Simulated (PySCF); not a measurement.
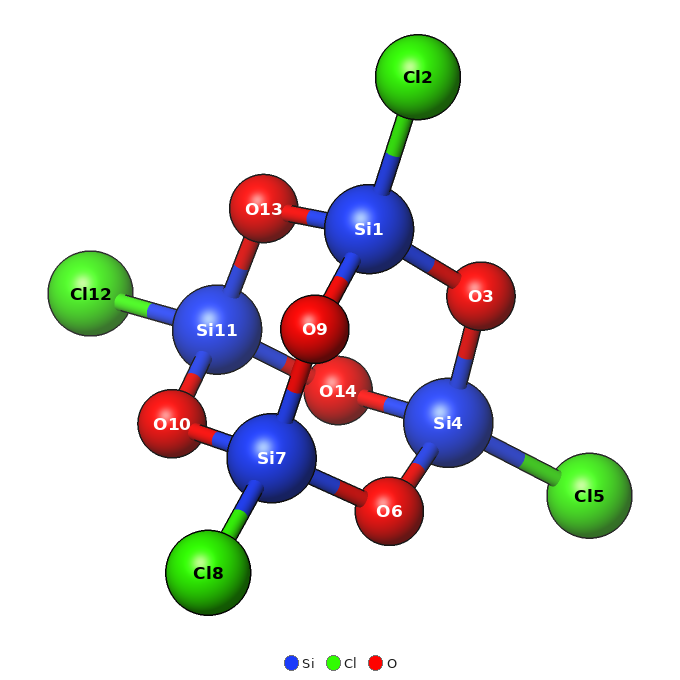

The geometry was computed by an optimisation with PBE0-D3(BJ)/def2-SVP. No frequency run is at hand to confirm it as a minimum. Properties computed with B3LYP/pcJ-1 indirect spin-spin coupling, non-relativistic, gas phase (PySCF 2.14.0). Isotopes: 17O, 29Si.

Give the spin–spin coupling constants of these pairs, with the number of bonds between them: Si1/O13, Si1/O9, Si1/O3, Si4/O6, Si4/O14, Si7/O10, Si7/O9, Si1/Si4, Si1/Si7, Si1/Si11, Si4/Si11, Si7/Si11.

```csv
pair,bonds apart,J (Hz)
"Si1, O13",1,−22.9
"Si1, O9",1,−22.9
"Si1, O3",1,−22.9
"Si4, O6",1,−22.9
"Si4, O14",1,−22.9
"Si7, O10",1,−22.9
"Si7, O9",1,−22.9
"Si1, Si4",2,1.8
"Si1, Si7",2,1.8
"Si1, Si11",2,1.7
"Si4, Si11",2,1.8
"Si7, Si11",2,1.8
```

The B3LYP/pcJ-1 indirect spin-spin coupling run behind this (14 atoms in its input) needed 3.3 min of wall time on 2 threads of Intel Xeon Platinum 8259CL, with a peak memory of 3.1 GiB. The host was shared with other jobs.
